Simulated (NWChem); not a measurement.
Molecule: GeH₂OCl₂, SMILES [OH][GeH]([Cl])[Cl], singlet.

```xyz
6

O      1.8574     0.0011    -0.5903
Ge     0.3378     0.0000     0.3298
Cl    -0.8479    -1.7432    -0.1821
Cl    -0.8492     1.7425    -0.1813
H      1.6996     0.0069    -1.5542
H      0.7221    -0.0007     1.8179
```

Unscaled harmonic wavenumbers and double-harmonic intensities, PBE/def2-SVP with NWChem, at a geometry relaxed at this level, isolated molecule.

### Which lines are the most intense, and is the structure a minimum?

The most intense lines lie at 908.3 cm⁻¹ (112.5 km/mol), 261.3 cm⁻¹ (109.4 km/mol) and 424.7 cm⁻¹ (94.6 km/mol). It has no imaginary mode, so it is a minimum.

```csv
cm⁻¹,km/mol
142.7,3.0
155.1,15.3
203.7,18.4
261.3,109.4
403.8,25.3
424.7,94.6
677.3,55.0
683.3,24.9
706.5,83.4
908.3,112.5
2151.8,51.7
3719.2,84.9
```

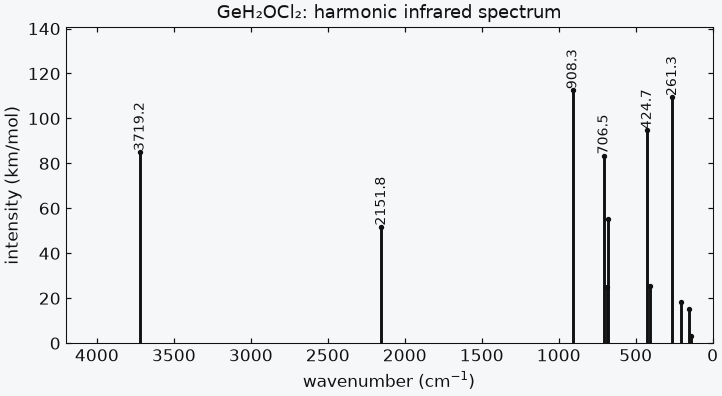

Known limits of this run: double-zeta basis.

The NWChem run behind this (6 atoms in its input) took 5.4 min of wall time on one thread of Intel Xeon Platinum 8259CL (Skylake/Cascade Lake). Launch command: `nwchem cl2geh2o.nw > cl2geh2o.out`. The host was shared with other jobs.
